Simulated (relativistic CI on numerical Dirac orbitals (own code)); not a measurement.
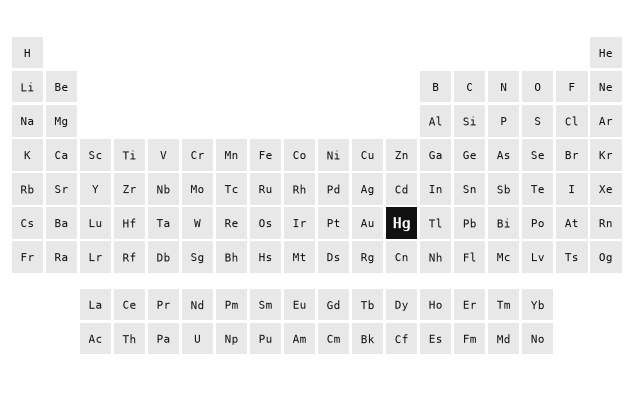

**Figure 1.** The place of mercury in the periodic table.

## Relativistic CI calculation for Hg⁺

System: Hg⁺.
Method: Dirac-Coulomb-Breit CI, KLI orbitals optimised for each configuration, model QED (radiative potential, 1s self-energy scaled to tabulated hydrogen-like ionisation energies), numerical settings as typed (relativistic CI on numerical Dirac orbitals, in-house).

### What the run reported

| quantity | value |
| --- | --- |
| outcome | not converged |
| hardware | 1 CPU thread, shared host |

### Diagnosis

This input holds a deliberate fault: speed of light. The run did not meet its convergence test, so its last values are not results. Caveats: SCF of 1s2 2s2 2p6 3s2 3p6 3d10 4s2 4p6 4d10 4f14 5s2 5p6 5d10 6s stopped: an orbital could not be found.

### Input
```
atom Hg  Z=80  charge=1  electrons=79
nucleus A=202  rms_radius_fm=5.4648
hamiltonian dirac-coulomb  breit=on  qed=on  c_scale=0.2
orbitals kli  potential=per-configuration
slater_scale 1
correlation none
mixing on
grid step=0.0125 r_max=129.7
scf mixing=0.4 start=green max_iterations=67 tolerance=2e-08 node_fill=0.05
configurations
  [Xe] 4f14 5d10 6s
end
```

The run was one of a batch that the task file lists, launched with:
```bash
python <driver script> task.json out
```

The program writes its results to a structured record and prints no log; tables and figures of this report are taken from that record.
